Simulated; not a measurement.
Two G0W0 runs on GaS/GaS (GaSe type bilayer).

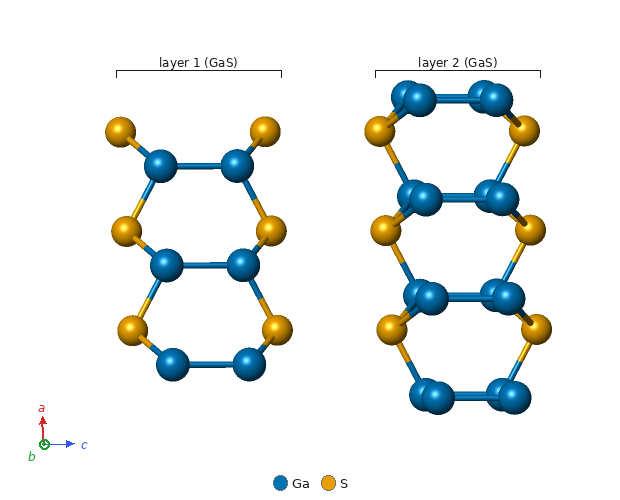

The structure (gallium blue, sulfur orange). 3×1×1 cells are drawn. Some periodic images of atoms are drawn too.

The cell holds 8 atoms: 4 Ga and 4 S. Its edges and angles: a = 3.591 Å, b = 3.591 Å, c = 49.100 Å, α = 90.0°, β = 90.0°, γ = 120.0°. Regions: layer 1 (GaS), 4 atoms (2 Ga and 2 S); layer 2 (GaS), 4 atoms (2 Ga and 2 S). Vacuum lies along c.

```xyz
8
Lattice="3.5910 0.0000 0.0000 -1.7955 3.1099 0.0000 0.0000 0.0000 49.1000" Properties=species:S:1:pos:R:3
Ga    0.0000    2.0733   21.6240
Ga    0.0000    2.0733   19.1748
S     1.7955    1.0366   22.7150
S     1.7955    1.0366   18.0823
Ga    0.0000    0.0000   29.9252
Ga    0.0000    0.0000   27.4760
S     1.7955    1.0366   31.0177
S     1.7955    1.0366   26.3850
```

The structure was relaxed with PBE-D3(BJ). The runs that relaxed it are not among those shown.

The first (start PBE, 6×6×1 mesh, 507 empty bands, screening to 55 eV, PAW set soft_1 files; 4 threads of Arm Neoverse N1, shared host) gave, on its mesh: starting gap 2.24 eV, G0W0 gap 3.25 eV, mean of 1 + 4πα/V (set by the cell height) 2.32, 12 min.

The second changes empty bands from 507 to 204 and screening cutoff (eV) from 55.0 to 30. What does it give?

It gave: starting gap 2.24 eV, G0W0 gap 3.15 eV, mean of 1 + 4πα/V (set by the cell height) 2.34, 3.3 min. The G0W0 gap moves by −0.10 eV, +0.00 eV from the start and −0.10 eV from the correction. Σc changes by +0.28 eV at the valence top and +0.18 eV at the conduction bottom, and Σx − Vxc between them by +0.00 eV.

Limits: not at the basis limit; coarse mesh for a sheet; no spin-orbit coupling.

[Paths, hosts, dates, memory and timing lines, banners, echoed tables and standing remarks are left out of the program output.]

[Logs are printed without paths, hosts, clocks, repeated set-up lines and the standing remarks that a program may print on its own settings, such as how far it seeks lower states.]

[Runs of the session that timed out or met a known fault of the program may be left out.]

[Cells called generated may have been cut or substituted from an entry of the Crystallography Open Database or the Materials Project.]

[Hosts, paths, dates, database ids (printed as entryN), source tags and the programs' standing remarks are cut or masked in the printed files.]
